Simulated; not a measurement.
# Dielectric response of BeTe (110) films, part 3 of 4

Wanted: ε of zincblende BeTe (110) by finite fields on slabs, and the band edges against the vacuum where run.

Plane-wave DFT, PBEsol, built-in PAW.

So far, gap on the k-mesh (eV): 1.49 in steps 2, 4, 5, 7 and 8.

## 10. Relaxation, 16 atoms, units 8

This step: plane-wave DFT, PBEsol, built-in PAW.

System of this step: BeTe (110), 8 units. The cell holds 16 atoms: 8 Be and 8 Te. Cell: a = 3.981 Å, b = 5.630 Å, c = 31.934 Å, α = 90.0°, β = 90.0°, γ = 90.0°. It derives from BeTe (zincblende BeTe). Vacuum lies along c.

The next thickness, treated alike, so that differences show the interior and the faces cancel.

input.yaml

```yaml
crystal:
  lattice:
    - [3.98101118, 0.0, 0.0]
    - [0.0, 5.63, 0.0]
    - [0.0, 0.0, 31.9335391233]
  atoms:
    - { symbol: Be, position: [0.5, 0.5, 0.2818353445] }
    - { symbol: Te, position: [0.0, 0.75, 0.2818353445] }
    - { symbol: Be, position: [0.0, 0.0, 0.3441681032] }
    - { symbol: Te, position: [0.5, 0.25, 0.3441681032] }
    - { symbol: Be, position: [0.5, 0.5, 0.4065008619] }
    - { symbol: Te, position: [0.0, 0.75, 0.4065008619] }
    - { symbol: Be, position: [0.0, 0.0, 0.4688336206] }
    - { symbol: Te, position: [0.5, 0.25, 0.4688336206] }
    - { symbol: Be, position: [0.5, 0.5, 0.5311663794] }
    - { symbol: Te, position: [0.0, 0.75, 0.5311663794] }
    - { symbol: Be, position: [0.0, 0.0, 0.5934991381] }
    - { symbol: Te, position: [0.5, 0.25, 0.5934991381] }
    - { symbol: Be, position: [0.5, 0.5, 0.6558318968] }
    - { symbol: Te, position: [0.0, 0.75, 0.6558318968] }
    - { symbol: Be, position: [0.0, 0.0, 0.7181646555] }
    - { symbol: Te, position: [0.5, 0.25, 0.7181646555] }
kpoints:
  mp_grid: { grid: [8, 6, 1] }
hamiltonian:
  xc: pbesol
scf:
  occupations: { method: fixed }
  convergence: { dr2_threshold: 1.0e-09 }
efield:
  axis: 3
  dipole_correction: true
  ramp_position: 0.97
  ramp_width: 0.06
relax:
  f_tol: 0.003
  max_steps: 100
output:
  write_potential: true
  write_density: true
  volumetric_format: npy
```

Started as:

```sh
$ dft run input.yaml --threads 4 --pin off --max-ram 8192MiB --backend cpu --events-out ev --progress --plain --runs-dir out
```

Numbers of over 12 decimals in the logs are rounded to 6 here.

Log:

```text
[...]
Crystal: 16 atoms, lattice volume = 715.729 Å³
Basis set: ecut = 420 eV, 14049 PW (Γ), exchange–correlation on 54×80×432 points (8 copies of the dense FFT grid, shifted against one another)
Bands: 88, of which v1, the nominal top of the filled ones, is band 72 counted from 1 (71 counted from 0)
Symmetry: 2 space group operations
[...]
- { symbol: Be, position: [0.5, 0.489843, 0.531271] }
    - { symbol: Te, position: [0.0, 0.739155, 0.530686] }
    - { symbol: Be, position: [0.0, -0.00992172, 0.592365] }
    - { symbol: Te, position: [0.5, 0.240382, 0.593384] }
    - { symbol: Be, position: [0.5, 0.486446, 0.656705] }
    - { symbol: Te, position: [0.0, 0.735866, 0.654408] }
    - { symbol: Be, position: [0.0, 0.060833, 0.701261] }
    - { symbol: Te, position: [0.5, 0.257396, 0.721504] }
[key lines of the parts left out:]
SCF converged after 7 iterations
Free energy (F): -55939.065348 eV
Fermi energy:    0.976271 eV
Dipole field:    D = 0.000000 V/Å  (p = 0.000001 e·Å, saw-weighted, corrected)
Work function:   Φ+ = 5.2647 eV   Φ− = 5.2647 eV
```

Run time: 4.1 min. Hardware: 4 threads of Intel Xeon Platinum 8259CL at 2.50GHz (Skylake/Cascade Lake), shared host; peak memory 1.9 GiB; 16 min of CPU time.

Step by step:

| step | energy less that of the first step (eV) | largest force component (eV/Å) |
| --- | --- | --- |
| 1 | 0.0000 | 1.2918 |
| 2 | -0.6654 | 0.7181 |
| 3 | -0.9396 | 0.3561 |
| 4 | -1.0361 | 0.0619 |
| 5 | -1.0407 | 0.0260 |
| 6 | -1.0409 | 0.0025 |

Forces are held to the 2 operations that the run works with; a distortion that breaks them can't arise in this run.

The atoms that moved most (Å):

| atom | dx | dy | dz | length |
| --- | --- | --- | --- | --- |
| Be15 | 0.000 | 0.342 | -0.540 | 0.639 |
| Be1 | 0.000 | 0.342 | 0.540 | 0.639 |
| Te16 | 0.000 | 0.042 | 0.107 | 0.114 |
| Te2 | 0.000 | 0.042 | -0.107 | 0.114 |
| Te4 | 0.000 | -0.080 | 0.045 | 0.092 |
| Te14 | 0.000 | -0.080 | -0.045 | 0.092 |
| Be3 | 0.000 | -0.076 | -0.028 | 0.081 |
| Be13 | 0.000 | -0.076 | 0.028 | 0.081 |

The relaxation took 6 steps and lowered the energy by 1.0 eV; the largest force on the free atoms ends at 0.0025 eV/Å.

The gap is 1.57 eV, with the valence edge 5.26 eV and the conduction edge 3.69 eV under the upper vacuum level.

## 11. The relaxed film, single point, 16 atoms, units 8

The next thickness, treated alike, so that differences show the interior and the faces cancel.

input.yaml

```yaml
crystal:
  lattice:
    - [3.98101118, 0.0, 0.0]
    - [0.0, 5.63, 0.0]
    - [0.0, 0.0, 31.9335391233]
  atoms:
    - { symbol: Be, position: [0.5, 0.5608330196, 0.2987392709] }
    - { symbol: Te, position: [0.0, 0.7573961096, 0.2784959474] }
    - { symbol: Be, position: [0.0, -0.0135539581, 0.3432947533] }
    - { symbol: Te, position: [0.5, 0.2358656339, 0.3455916031] }
    - { symbol: Be, position: [0.5, 0.4900782554, 0.4076353725] }
    - { symbol: Te, position: [0.0, 0.7403823209, 0.4066158759] }
    - { symbol: Be, position: [0.0, -0.0101566036, 0.4687292602] }
    - { symbol: Te, position: [0.5, 0.239155087, 0.4693139021] }
    - { symbol: Be, position: [0.5, 0.4898434025, 0.5312707412] }
    - { symbol: Te, position: [0.0, 0.7391550938, 0.5306860979] }
    - { symbol: Be, position: [0.0, -0.0099217222, 0.5923646285] }
    - { symbol: Te, position: [0.5, 0.2403823446, 0.5933841235] }
    - { symbol: Be, position: [0.5, 0.486446089, 0.6567052479] }
    - { symbol: Te, position: [0.0, 0.7358656788, 0.6544083957] }
    - { symbol: Be, position: [0.0, 0.0608330806, 0.7012607283] }
    - { symbol: Te, position: [0.5, 0.2573961681, 0.7215040515] }
kpoints:
  mp_grid: { grid: [8, 6, 1] }
hamiltonian:
  xc: pbesol
scf:
  occupations: { method: fixed }
  convergence: { dr2_threshold: 1.0e-09 }
efield:
  axis: 3
  dipole_correction: true
  ramp_position: 0.97
  ramp_width: 0.06
output:
  eigenvalues: true
  write_potential: true
  write_density: true
  volumetric_format: npy
  elf: true
```

Log:

```text
[...]
Crystal: 16 atoms, lattice volume = 715.729 Å³
Basis set: ecut = 420 eV, 14049 PW (Γ)
Bands: 88, of which v1, the nominal top of the filled ones, is band 72 counted from 1 (71 counted from 0)
Symmetry: 2 space group operations
k-points: 20 of 48 (time reversal used)
[...]
k-point 0: bands = [... 68 lower, 0.6071, 0.7806, 0.8151, 0.9763, 3.0400, 3.3834, 3.8210, 3.9413, ... 12 higher]
  k-point 1: bands = [... 68 lower, 0.5087, 0.5904, 0.6664, 0.6918, 3.1320, 3.4752, 3.9222, 4.0715, ... 12 higher]
  k-point 2: bands = [... 68 lower, 0.0823, 0.0998, 0.3467, 0.3786, 3.3517, 3.6145, 4.0209, 4.1646, ... 12 higher]
  k-point 19: bands = [... 68 lower, -0.2169, -0.2169, 0.0831, 0.0831, 3.5654, 3.5654, 4.6241, 4.6241, ... 12 higher]
[key lines of the parts left out:]
SCF converged after 10 iterations
Free energy (F): -55939.065474 eV
Fermi energy:    0.976276 eV
Dipole field:    D = 0.000003 V/Å  (p = 0.000011 e·Å, saw-weighted, corrected)
Work function:   Φ+ = 5.2646 eV   Φ− = 5.2648 eV
```

It took 66 s on 4 threads; peak memory 2.3 GiB.

The gap is 1.57 eV, with the valence edge 5.26 eV and the conduction edge 3.69 eV under the upper vacuum level.

## 12. Atoms held, 16 atoms, units 8, field 0.05 V/Å

Changes to input.yaml since step 11:

```diff
@@ -28,3 +28,3 @@
   occupations: { method: fixed }
-  convergence: { dr2_threshold: 1.0e-09 }
+  convergence: { dr2_threshold: 1.0e-10 }
 efield:
@@ -34,4 +34,4 @@
   ramp_width: 0.06
+  amplitude: 0.05
 output:
-  eigenvalues: true
   write_potential: true
@@ -39,2 +39 @@
   volumetric_format: npy
-  elf: true
```

Log:

```text
[...]
Crystal: 16 atoms, lattice volume = 715.729 Å³
Basis set: ecut = 420 eV, 14049 PW (Γ)
Bands: 88, of which v1, the nominal top of the filled ones, is band 72 counted from 1 (71 counted from 0)
Symmetry: 2 space group operations
k-points: 20 of 48 (time reversal used)
[...]
k-point 0: bands = [... 68 lower, 0.6066, 0.7823, 0.8141, 0.9788, 3.0380, 3.3843, 3.8199, 3.9390, ... 12 higher]
  k-point 1: bands = [... 68 lower, 0.5086, 0.5877, 0.6716, 0.6936, 3.1299, 3.4761, 3.9212, 4.0661, ... 12 higher]
  k-point 2: bands = [... 68 lower, 0.0780, 0.1169, 0.3326, 0.3939, 3.3484, 3.6163, 4.0192, 4.1642, ... 12 higher]
  k-point 19: bands = [... 68 lower, -0.2362, -0.1958, 0.0483, 0.1184, 3.5246, 3.6057, 4.6203, 4.6256, ... 12 higher]
[key lines of the parts left out:]
SCF converged after 13 iterations
Free energy (F): -55939.067721 eV
Fermi energy:    0.978825 eV
Dipole field:    D = 0.022719 V/Å  (p = 0.089864 e·Å, saw-weighted, corrected)
```

The job ended after 74 s (4 threads; peak memory 2.3 GiB).

The dipole is 0.0899 e·Å, and the gap on the mesh 1.535 eV.

## 13. Atoms held, 16 atoms, units 8, field -0.05 V/Å

Changes to input.yaml since step 12:

```diff
@@ -34,3 +34,3 @@
   ramp_width: 0.06
-  amplitude: 0.05
+  amplitude: -0.05
 output:
```

Log:

```text
[...]
Crystal: 16 atoms, lattice volume = 715.729 Å³
Basis set: ecut = 420 eV, 14049 PW (Γ)
Bands: 88, of which v1, the nominal top of the filled ones, is band 72 counted from 1 (71 counted from 0)
Symmetry: 2 space group operations
k-points: 20 of 48 (time reversal used)
[...]
k-point 0: bands = [... 68 lower, 0.6066, 0.7823, 0.8141, 0.9788, 3.0380, 3.3843, 3.8199, 3.9390, ... 12 higher]
  k-point 1: bands = [... 68 lower, 0.5086, 0.5877, 0.6716, 0.6936, 3.1299, 3.4761, 3.9212, 4.0661, ... 12 higher]
  k-point 2: bands = [... 68 lower, 0.0780, 0.1169, 0.3326, 0.3939, 3.3484, 3.6163, 4.0192, 4.1642, ... 12 higher]
  k-point 19: bands = [... 68 lower, -0.2362, -0.1958, 0.0484, 0.1184, 3.5246, 3.6057, 4.6203, 4.6256, ... 12 higher]
[key lines of the parts left out:]
SCF converged after 13 iterations
Free energy (F): -55939.067721 eV
Fermi energy:    0.978825 eV
Dipole field:    D = -0.022721 V/Å  (p = -0.089869 e·Å, saw-weighted, corrected)
```

It took 75 s on 4 threads; peak memory 2.3 GiB; 4.8 min of CPU time.

The dipole is -0.0899 e·Å, and the gap on the mesh 1.535 eV.

## 14. Response with the atoms held, 16 atoms, units 8

This step: plane-wave DFT, PBEsol, built-in PAW; response to a field along the normal, atoms held.

Local field over the applied field, running mean. From the potentials at -0.05 and 0.05 V/Å; running mean over 1.991 Å, taken twice. Table of local field over applied field by z:

| z (Å) | local field over applied field |
| --- | --- |
| 4 | 0.999 |
| 6 | 0.939 |
| 8 | 0.463 |
| 10 | 0.125 |
| 12 | 0.134 |
| 14 | 0.131 |
| 16 | 0.132 |
| 18 | 0.130 |
| 20 | 0.134 |
| 22 | 0.127 |
| 24 | 0.484 |
| 26 | 0.946 |

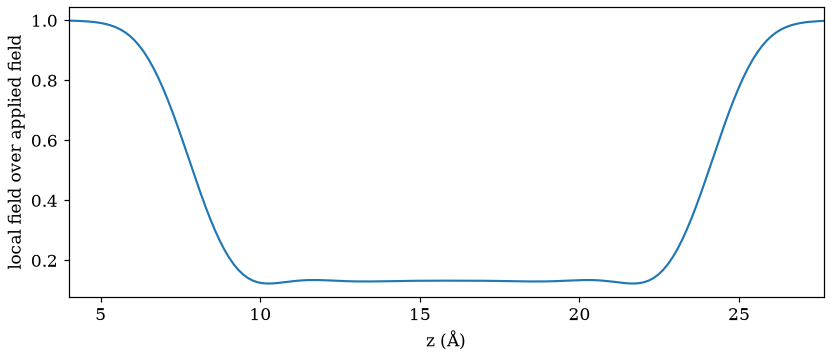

Local field over applied field, plotted against z.

The induced dipole is that of a conductor 14.51 Å thick.

## 15. Relaxation, 24 atoms, units 12

This step: plane-wave DFT, PBEsol, built-in PAW.

System of this step: BeTe (110), 12 units. The cell holds 24 atoms: 12 Be and 12 Te. Cell: a = 3.981 Å, b = 5.630 Å, c = 39.896 Å, α = 90.0°, β = 90.0°, γ = 90.0°. It derives from BeTe (zincblende BeTe). Vacuum lies along c.

The next thickness, treated alike, so that differences show the interior and the faces cancel.

input.yaml

```yaml
crystal:
  lattice:
    - [3.98101118, 0.0, 0.0]
    - [0.0, 5.63, 0.0]
    - [0.0, 0.0, 39.8955614794]
  atoms:
    - { symbol: Be, position: [0.5, 0.5, 0.2255890045] }
    - { symbol: Te, position: [0.0, 0.75, 0.2255890045] }
    - { symbol: Be, position: [0.0, 0.0, 0.2754819128] }
    - { symbol: Te, position: [0.5, 0.25, 0.2754819128] }
    - { symbol: Be, position: [0.5, 0.5, 0.3253748211] }
    - { symbol: Te, position: [0.0, 0.75, 0.3253748211] }
    - { symbol: Be, position: [0.0, 0.0, 0.3752677293] }
    - { symbol: Te, position: [0.5, 0.25, 0.3752677293] }
    - { symbol: Be, position: [0.5, 0.5, 0.4251606376] }
    - { symbol: Te, position: [0.0, 0.75, 0.4251606376] }
    - { symbol: Be, position: [0.0, 0.0, 0.4750535459] }
    - { symbol: Te, position: [0.5, 0.25, 0.4750535459] }
    - { symbol: Be, position: [0.5, 0.5, 0.5249464541] }
    - { symbol: Te, position: [0.0, 0.75, 0.5249464541] }
    - { symbol: Be, position: [0.0, 0.0, 0.5748393624] }
    - { symbol: Te, position: [0.5, 0.25, 0.5748393624] }
    - { symbol: Be, position: [0.5, 0.5, 0.6247322707] }
    - { symbol: Te, position: [0.0, 0.75, 0.6247322707] }
    - { symbol: Be, position: [0.0, 0.0, 0.6746251789] }
    - { symbol: Te, position: [0.5, 0.25, 0.6746251789] }
    - { symbol: Be, position: [0.5, 0.5, 0.7245180872] }
    - { symbol: Te, position: [0.0, 0.75, 0.7245180872] }
    - { symbol: Be, position: [0.0, 0.0, 0.7744109955] }
    - { symbol: Te, position: [0.5, 0.25, 0.7744109955] }
kpoints:
  mp_grid: { grid: [8, 6, 1] }
hamiltonian:
  xc: pbesol
scf:
  occupations: { method: fixed }
  convergence: { dr2_threshold: 1.0e-09 }
efield:
  axis: 3
  dipole_correction: true
  ramp_position: 0.97
  ramp_width: 0.06
relax:
  f_tol: 0.003
  max_steps: 100
output:
  write_potential: true
  write_density: true
  volumetric_format: npy
```

Log:

```text
[...]
Crystal: 24 atoms, lattice volume = 894.183 Å³
Basis set: ecut = 420 eV, 17547 PW (Γ), exchange–correlation on 54×80×540 points (8 copies of the dense FFT grid, shifted against one another)
Bands: 132, of which v1, the nominal top of the filled ones, is band 108 counted from 1 (107 counted from 0)
Symmetry: 2 space group operations
[...]
- { symbol: Be, position: [0.5, 0.493142, 0.624074] }
    - { symbol: Te, position: [0.0, 0.742506, 0.623723] }
    - { symbol: Be, position: [0.0, -0.00663844, 0.673078] }
    - { symbol: Te, position: [0.5, 0.243698, 0.673825] }
    - { symbol: Be, position: [0.5, 0.489937, 0.724496] }
    - { symbol: Te, position: [0.0, 0.739296, 0.722737] }
    - { symbol: Be, position: [0.0, 0.064330, 0.760215] }
    - { symbol: Te, position: [0.5, 0.260985, 0.776385] }
[key lines of the parts left out:]
SCF converged after 7 iterations
Free energy (F): -83909.325898 eV
Fermi energy:    2.253966 eV
Dipole field:    D = 0.000001 V/Å  (p = 0.000004 e·Å, saw-weighted, corrected)
Work function:   Φ+ = 5.2421 eV   Φ− = 5.2422 eV
```

It took 9.1 min on 4 threads; peak memory 3.1 GiB; 35 min of CPU time.

Relaxation path:

| step | energy less that of the first step (eV) | largest force component (eV/Å) |
| --- | --- | --- |
| 1 | 0.0000 | 1.2912 |
| 2 | -0.6662 | 0.7190 |
| 3 | -0.9402 | 0.3549 |
| 4 | -1.0357 | 0.0656 |
| 5 | -1.0443 | 0.0286 |
| 6 | -1.0445 | 0.0143 |
| 7 | -1.0446 | 0.0014 |

Forces are held to the 2 operations that the run works with; a distortion that breaks them can't arise in this run.

The atoms that moved most (Å):

| atom | dx | dy | dz | length |
| --- | --- | --- | --- | --- |
| Be23 | 0.000 | 0.362 | -0.566 | 0.672 |
| Be1 | 0.000 | 0.362 | 0.566 | 0.672 |
| Te24 | 0.000 | 0.062 | 0.079 | 0.100 |
| Te2 | 0.000 | 0.062 | -0.079 | 0.100 |
| Te4 | 0.000 | -0.060 | 0.071 | 0.093 |
| Te22 | 0.000 | -0.060 | -0.071 | 0.093 |
| Be5 | 0.000 | -0.037 | 0.062 | 0.072 |
| Be19 | 0.000 | -0.037 | -0.062 | 0.072 |

Final coordinates:

```cif
data_structure
_symmetry_space_group_name_H-M 'P 1'
_symmetry_Int_Tables_number 1
_cell_length_a 3.9810
_cell_length_b 5.6300
_cell_length_c 39.8956
_cell_angle_alpha 90.000
_cell_angle_beta 90.000
_cell_angle_gamma 90.000
_cell_volume 894.18
loop_
_atom_site_label
_atom_site_type_symbol
_atom_site_fract_x
_atom_site_fract_y
_atom_site_fract_z
_atom_site_occupancy
Be1 Be 0.50000 0.56433 0.23979 1
Te2 Te 0.00000 0.76098 0.22362 1
Be3 Be 0.00000 0.98994 0.27550 1
Te4 Te 0.50000 0.23930 0.27726 1
Be5 Be 0.50000 0.49336 0.32692 1
Te6 Te 0.00000 0.74370 0.32618 1
Be7 Be 0.00000 0.99314 0.37593 1
Te8 Te 0.50000 0.24251 0.37628 1
Be9 Be 0.50000 0.49373 0.42576 1
Te10 Te 0.00000 0.74279 0.42559 1
Be11 Be 0.00000 0.99354 0.47517 1
Te12 Te 0.50000 0.24269 0.47527 1
Be13 Be 0.50000 0.49354 0.52483 1
Te14 Te 0.00000 0.74269 0.52473 1
Be15 Be 0.00000 0.99373 0.57424 1
Te16 Te 0.50000 0.24279 0.57441 1
Be17 Be 0.50000 0.49314 0.62407 1
Te18 Te 0.00000 0.74251 0.62372 1
Be19 Be 0.00000 0.99336 0.67308 1
Te20 Te 0.50000 0.24370 0.67382 1
Be21 Be 0.50000 0.48994 0.72450 1
Te22 Te 0.00000 0.73930 0.72274 1
Be23 Be 0.00000 0.06433 0.76021 1
Te24 Te 0.50000 0.26099 0.77638 1
```

Running mean over 1.991 Å of the planar mean; the ramp of the sawtooth is left out. The electron's electrostatic potential energy less the highest filled level by z:

| z (Å) | electron's electrostatic potential energy less the highest filled level (eV) |
| --- | --- |
| 5.0 | 5.24 |
| 7.5 | 3.84 |
| 10.0 | -1.51 |
| 12.5 | -0.979 |
| 15.0 | -0.983 |
| 17.5 | -0.999 |
| 20.0 | -0.995 |
| 22.5 | -0.997 |
| 25.0 | -0.977 |
| 27.5 | -0.962 |
| 30.0 | -1.38 |
| 32.5 | 4.06 |
| 35.0 | 5.24 |

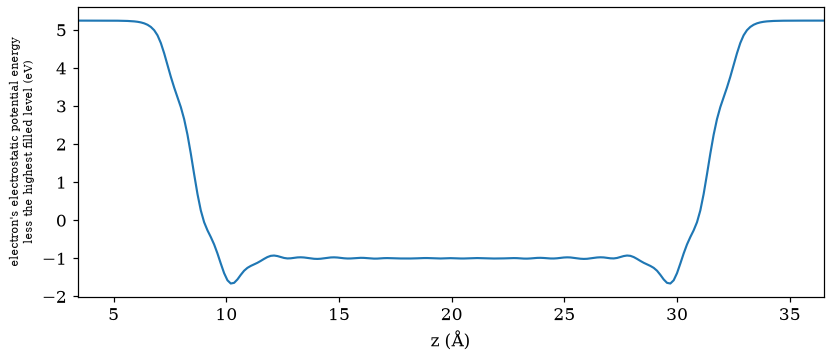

Electron's electrostatic potential energy less the highest filled level, plotted against z.

The relaxation took 7 steps and lowered the energy by 1.0 eV; the largest force on the free atoms ends at 0.0014 eV/Å.

The gap is 1.54 eV, with the valence edge 5.24 eV and the conduction edge 3.70 eV under the upper vacuum level.

## 16. The series together

Times are for 4 threads of Intel Xeon Platinum 8259CL at 2.50GHz (Skylake/Cascade Lake), shared host. The runs compared:

| no. | units | gap by band count (eV) | ionisation energy, upper face (eV) | electron affinity, upper face (eV) | time | memory (GiB) |
| --- | --- | --- | --- | --- | --- | --- |
| 1 | 5 | 1.489 | 5.327 | 3.838 | 2.1 min | 1.3 |
| 2 | 8 | 1.572 | 5.265 | 3.693 | 4.1 min | 1.9 |
| 3 | 12 | 1.544 | 5.242 | 3.698 | 9.1 min | 3.1 |

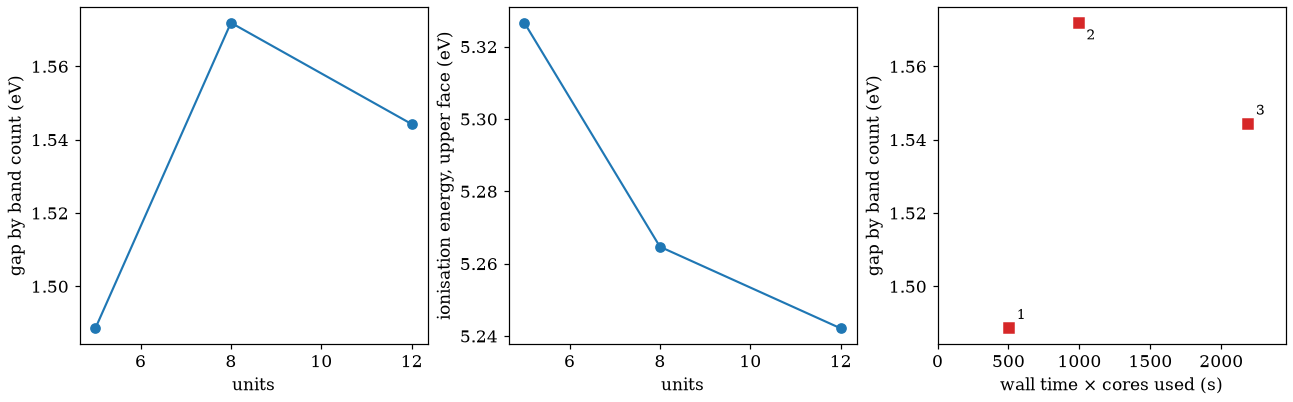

The series as plots; the last panel sets the first result against cost, with the runs numbered as in the table.

The valence density, planar mean (5) oscillates, so the rows of the table below give means over windows of 2.02 Å about each position, cut where the curve ends. Its maxima inside the range that stand out by 2 % of the span (Å: e/Å³): 8.9: 0.701, 11.0: 0.724, 13.0: 0.726, 15.0: 0.724, 17.0: 0.701. Its minima: 10.0: 0.188, 12.0: 0.194, 14.0: 0.194, 16.0: 0.188.

The runs together. Table of valence density, planar mean by z; means over each step:

| z (Å) | 5 (e/Å³) | 8 (e/Å³) | 12 (e/Å³) |
| --- | --- | --- | --- |
| 3.03 | 0 | 0 | 0 |
| 5.05 | 9.3e-5 | 8.9e-5 | 8.2e-5 |
| 7.07 | 0.0250 | 0.0243 | 0.0226 |
| 9.09 | 0.379 | 0.378 | 0.377 |
| 11.11 | 0.403 | 0.404 | 0.404 |
| 13.13 | 0.401 | 0.401 | 0.401 |
| 15.15 | 0.403 | 0.402 | 0.402 |
| 17.17 | 0.364 | 0.401 | 0.402 |
| 19.19 | 0.0118 | 0.403 | 0.403 |
| 21.21 | 4.0e-5 | 0.401 | 0.402 |
| 23.23 | 0 | 0.356 | 0.403 |
| 25.25 | 0 | 0.0115 | 0.455 |

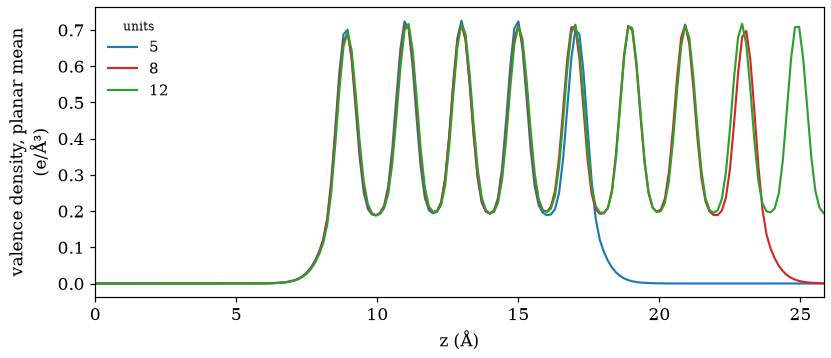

Valence density, planar mean against z.

(Part 3 of 4 ends here.)

[Logs are printed without paths, hosts, clocks, repeated set-up lines and the standing remarks that a program may print on its own settings, such as how far it seeks lower states.]

[Hosts, paths, dates, database ids (printed as entryN), source tags and the programs' standing remarks are cut or masked in the printed files.]

[Maps of the electrostatic potential energy from the program leave out the sawtooth potential of an applied field or a dipole correction, so their vacuum need not be flat; planar profiles and work functions include it.]
